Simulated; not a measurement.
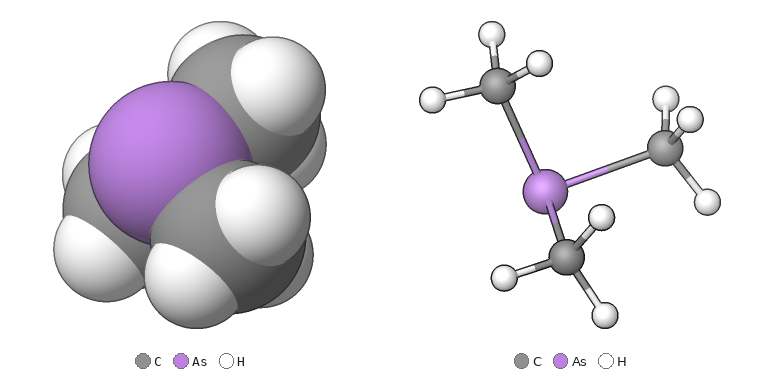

Two views of one molecule.

Identify the structure.

Formula C3H9As. This geometry has C3v symmetry. Coordination: 3 C tetrahedral; 1 As trigonal pyramidal.

More results for the same structure follow; atom numbers are the same in all pictures, views and colours differ. Computed geometry: PBE0-D4/def2-TZVP optimisation. No frequency run is at hand to confirm it as a minimum.

### Shape

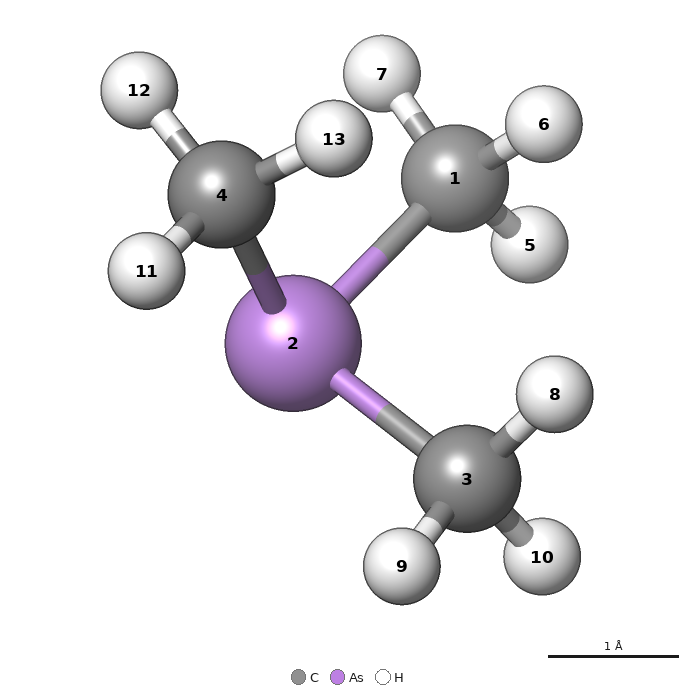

Atoms carry their numbers in the input. No frequency run is at hand to confirm it as a minimum.

Estimate the angles C1–As2–C3, As2–C1–H5, As2–C1–H6.

```tsv
angle	degrees
C1–As2–C3	97.0
As2–C1–H5	109.4
As2–C1–H6	111.2
```

### Electronic properties

No frequency run is at hand to confirm it as a minimum. Properties computed with RKS PBE-D4/def2-TZVPPD.

**Give the dispersion correction at this level.**

−25.4 kJ/mol.

### Dipole moment

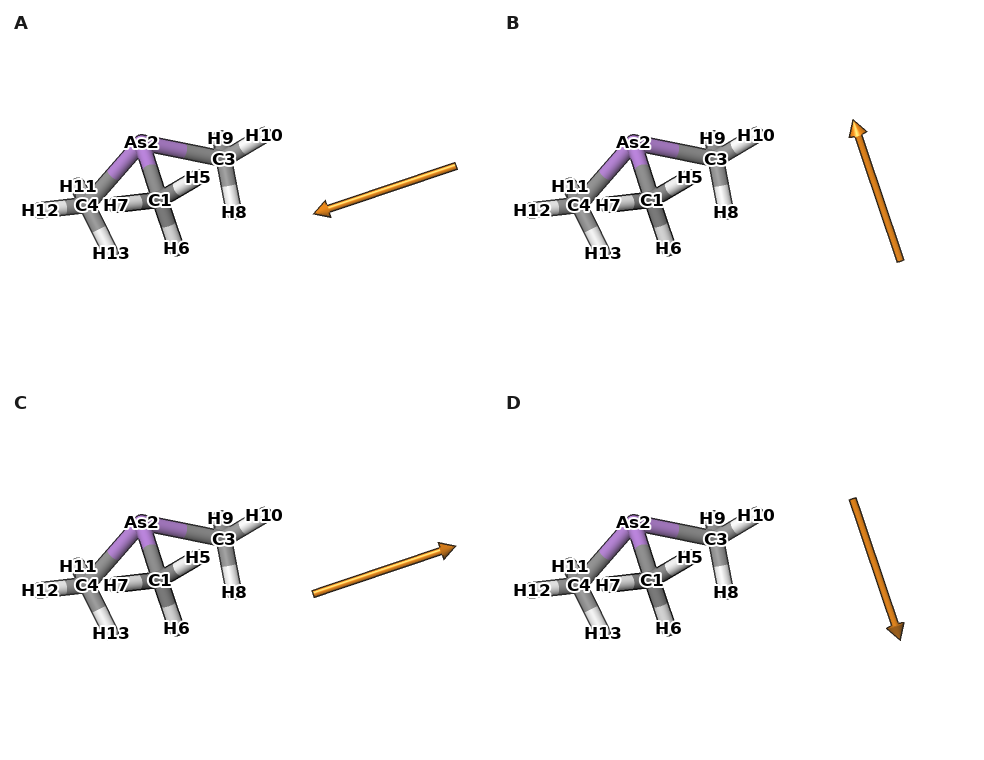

The same molecule four times, each with an arrow. No frequency run is at hand to confirm it as a minimum. Properties computed with RKS PBE0-D4/def2-TZVP.

**Which arrow points along the dipole moment, from the negative to the positive end?**

D. The dipole moment is 0.99 D; it points from the side of As2 to the side of H6, H8, H13 (the outermost atoms at the two ends).

### Charges

The questions are on Mulliken charges. No frequency run is at hand to confirm it as a minimum. Method: RKS PBE0-D4/def2-TZVP.

**Which atom carries the highest charge (most positive or least negative)?**

As2 (0.23 e).

**And the lowest?**

C1, C3, C4 (−0.49 e).

List the Mulliken charges.

```json
{"atom": "C1", "value (e)": "−0.49"}
{"atom": "As2", "value (e)": "0.23"}
{"atom": "C3", "value (e)": "−0.49"}
{"atom": "C4", "value (e)": "−0.49"}
{"atom": "H5", "value (e)": "0.14"}
{"atom": "H6", "value (e)": "0.13"}
{"atom": "H7", "value (e)": "0.14"}
{"atom": "H8", "value (e)": "0.13"}
{"atom": "H9", "value (e)": "0.14"}
{"atom": "H10", "value (e)": "0.14"}
{"atom": "H11", "value (e)": "0.14"}
{"atom": "H12", "value (e)": "0.14"}
{"atom": "H13", "value (e)": "0.13"}
```

Mulliken values depend strongly on the basis set and can even reverse the polarity of a bond.

Wall times with 13 atoms in the input: PBE-D4/def2-TZVPPD, 6 s; PBE0-D4/def2-TZVP relaxation, 28 s. They ran on 2 threads (processor not recorded). Launch command: `dft run in.yaml --threads 2 --pin off --events-out ev --progress --plain --max-ram 20480MiB --backend cpu`. Each time covers all that its run computed. The program was a development build.
